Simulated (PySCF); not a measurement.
C6H13N3Si

The calculation's input:

```
{"job": {"kind": "nmr", "xc": "PBE0", "basis": "pcSseg-1"}, "charge": 0, "multiplicity": 1}
C     -2.263706     0.392190    -1.305855
C     -1.125520     1.084342    -0.655820
N     -1.016011     2.384593    -0.616891
N      0.104305     2.692093     0.046520
C      0.684936     1.582399     0.418012
Si     2.289371     1.571850     1.379665
N     -0.066260     0.511948    -0.003916
C      0.301350    -0.875845     0.180990
C     -0.848897    -1.712225     0.738556
C      0.852289    -1.463153    -1.118866
H     -2.917656    -0.059369    -0.560908
H     -1.925174    -0.379084    -1.994806
H     -2.829665     1.138654    -1.856432
H      2.052709     0.907266     2.669358
H      3.277365     0.776538     0.635939
H      2.724482     2.947666     1.550198
H      1.108277    -0.865449     0.923984
H     -1.590393    -1.925828    -0.025563
H     -0.459986    -2.657980     1.107303
H     -1.329833    -1.193382     1.564905
H      1.212506    -2.473034    -0.941531
H      0.083550    -1.500970    -1.886880
H      1.677209    -0.856237    -1.485855
```

Launched as:

```sh
OMP_NUM_THREADS=1 python probes_run.py task.json out
```

Geometry: GFN2-xTB.

These are results of PySCF, PBE0/pcSseg-1, SCF density, gas phase, non-relativistic, not measurements.

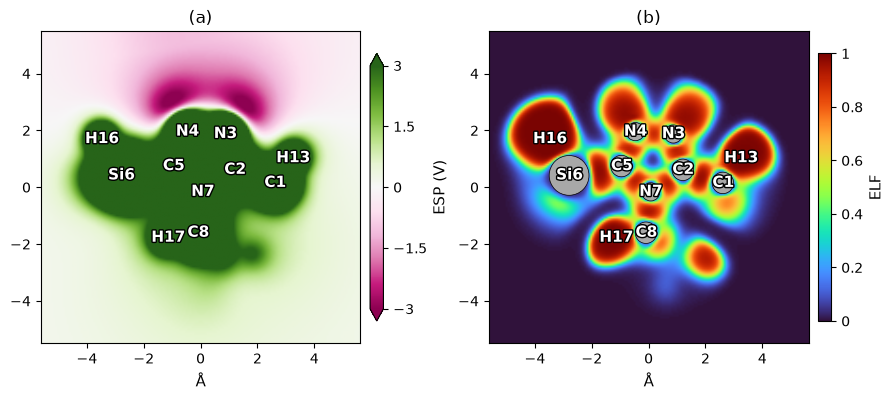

Figure 1. (a) molecular electrostatic potential; (b) electron localisation function on the plane of atoms N4, C5 and Si6. Grey discs cover the atomic cores in the ELF map.

### What does the map show?

The plane passes through C, N, Si and H nuclei.
C–N (1.31 Å): the ELF peaks at about 0.90 between the atoms, as expected for localised, covalent bonding.
N–N (1.34 Å): the ELF peaks at about 0.90 between the atoms: localised, covalent bonding.
C–C (1.48 Å): the ELF peaks at about 0.95 between the atoms: localised, covalent bonding.
C–Si (1.87 Å): the ELF peaks at about 1 between the atoms; a shared electron pair.
C–H (1.09 Å): the ELF climbs to about 1 towards the hydrogen, as it does in any bond to H; a covalent bond by its length.
The ELF also peaks beside N3 and N4, away from the bonds: lone-pair regions.
In this plane, outside the dense part of the molecule, the potential is most negative (−3.2 V) near N4.

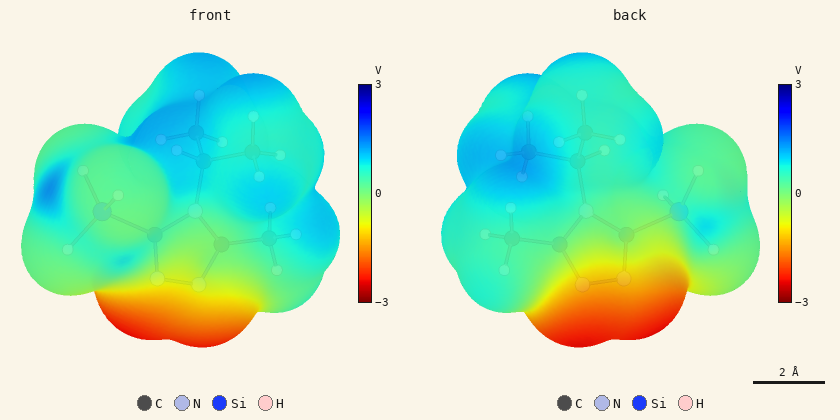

Figure 2. The electrostatic potential painted on the density surface at 0.002 e/bohr³, seen from the front and from behind; red is negative and blue positive.

### Describe the electrostatic potential map.

The most negative region (about −2.4 V, or −55 kcal/mol for a unit charge) lies over N3 and N4, the most positive (about +1.3 V, or +30 kcal/mol for a unit charge) over Si6, H12 and H22.

Cost: the PBE0/pcSseg-1 NMR shielding run behind this (23 atoms in its input) took 72 s of wall time on one thread of Arm Neoverse V1, with a peak memory of 1.1 GiB. The host was shared with other jobs, which can slow a run.
